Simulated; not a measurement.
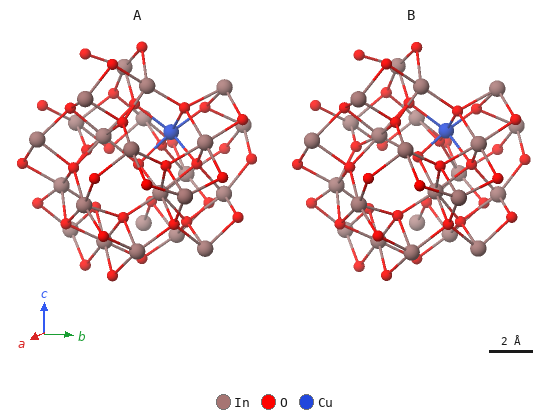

Two geometries of a defect cell of composition In$_{30}$O$_{48}$Cu (cell charge −1), drawn at one scale. One is the start of a relaxation, the other its converged end. A ball-and-stick model of the atoms within 5.8 Å of the atom that moves most (axes of the cell of the calculation (origin shifted)), seen slightly off an axis.

Theory: DFT, PBEsol, PAW, plane waves. Settings: plane-wave cutoff 420 eV; k-point mesh 1 × 1 × 1; mesh shifted by (0.25, 0.25, 0.25); no spin polarisation; atoms relaxed in a fixed cell; force threshold 0.03 eV/Å; at most 80 steps.

Q: Which geometry has the lower energy?

A: Structure B is the relaxed one. The energy falls by 2.364 eV per cell of the calculation in 5 geometry steps. The largest force component goes from 1.7 to 0.028 eV/Å. The largest move is that of an O atom, 0.46 Å along [0 2 3]. By element the largest moves are O 0.46 Å, In 0.17 Å, Cu 0.09 Å. The lattice vectors keep their values. Near-neighbour distances that change, for instance: Cu–O 2.205 → 1.911 Å, Cu–O 2.166 → 1.907 Å, Cu–O 2.112 → 1.875 Å, Cu–O 2.219 → 2.005 Å. Bond angles that change, for instance: O–In–O 79.8° → 98.7°, O–In–O 77.7° → 90.4°, In–O–Cu 99.5° → 111.0°. Cost: 6.8 s on 1 × NVIDIA GB200 with 8 threads of Arm Neoverse-V2, peak memory 1.9 GiB.

Limits of the set-up: the cell is charged, on a uniform background, and energies carry no finite-size correction.
